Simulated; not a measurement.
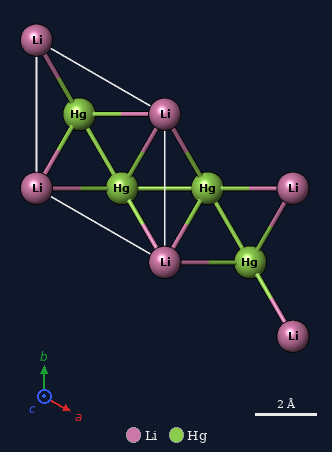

Starting structure of crystalline LiHg₂ (a generated structure, set up in P6/mmm). The picture is a ball-and-stick view of the cell of the calculation, repeated 2 × 1 × 1 with one cell outlined, seen along the c axis.

These are results of an electronic-structure code, DFT PBE, scalar-relativistic, plane waves, PAW, not measurements.

The input:
```yaml
crystal:
  lattice:
    - [4.9288677055, 0.0, 0.0]
    - [-2.4644338528, 4.2685246449, 0.0]
    - [0.0, 0.0, 3.1085591406]
  atoms:
    - { symbol: Li, position: [0.0, 0.0, 0.0] }
    - { symbol: Hg, position: [0.3333333333, 0.6666666667, 0.5] }
    - { symbol: Hg, position: [0.6666666667, 0.3333333333, 0.5] }
basis:
  ecutwfc: 420
kpoints:
  mp_grid: { grid: [12, 12, 14] }
hamiltonian:
  xc: pbe
scf:
  occupations: { method: gaussian, width: 0.1 }
output:
  forces: true
  stress: true
  eigenvalues: true
relax:
  adjacent_minimum: "off"
  f_tol: 0.005
  max_steps: 80
  cell: { stress_tol: 0.05 }
```

What does the optimiser find from here?

No atom moves by more than 0.005 Å relative to the cell. Cell: a = b 4.929 → 4.977 Å (+1.0 %), c 3.109 → 3.119 Å (+0.3 %). Volume +2.3 %. Some distances before and after: Hg2–Hg3 2.846 → 2.873 Å, Li1–Hg2 3.242 → 3.269 Å, Li1–Li1 3.109 → 3.119 Å, Hg2–Hg2 3.109 → 3.119 Å. The space group stays P6/mmm (No. 191). The energy falls by 4.5 meV per cell of the calculation in 2 accepted moves (3 points after the start). All forces vanish by symmetry, so only the cell relaxes. Pressure: 0.87 GPa at the start and −0.01 GPa at the end. The SCF was repeated once at an unchanged geometry on a basis and grid sized afresh for the cell, which shifted the energy by 0.3 meV per cell of the calculation at most.

Final geometry:

```
CELL_PARAMETERS angstrom
4.97673 0.00000 0.00000
-2.48837 4.30998 0.00000
0.00000 0.00000 3.11920
ATOMIC_POSITIONS crystal
Li 0.00000 0.00000 0.00000
Hg 0.33333 0.66667 0.50000
Hg 0.66667 0.33333 0.50000
```

After the run, drawn alike:

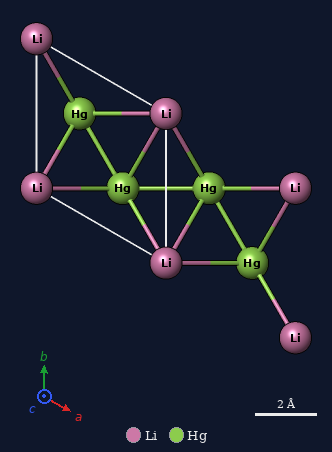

Run time: a run of the PBE cell relaxation behind this (3 atoms in its input) needed 44 s (wall time) on one thread (processor not recorded). The program was a development build.
